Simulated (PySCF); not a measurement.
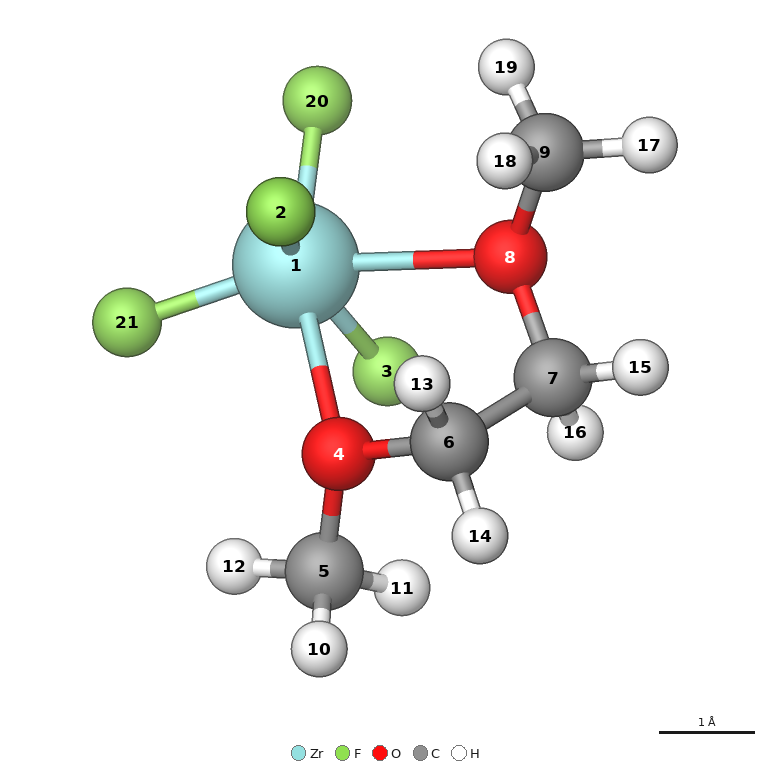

The atoms are numbered. Charge 0, singlet. The geometry was computed by an optimisation with PBE0-D3(BJ)/def2-SVP. No frequency run is at hand to confirm it as a minimum.

Which atoms are bonded, and how long are the bonds? Leave out bonds to hydrogen.

```
   bond  length (Å)
 Zr1–F2       1.949
 Zr1–F3       1.949
 Zr1–O4       2.383
 Zr1–O8       2.392
Zr1–F20       1.916
Zr1–F21       1.916
  O4–C5       1.420
  O4–C6       1.421
  C6–C7       1.515
  C7–O8       1.420
  O8–C9       1.418
```

Time and hardware: the PBE0-D3(BJ)/def2-SVP geometry optimisation behind this (21 atoms in its input) needed 3.4 min of wall time on 2 threads of AMD EPYC 7B13, with a peak memory of 1.5 GiB. The host was shared, so the time is rough.
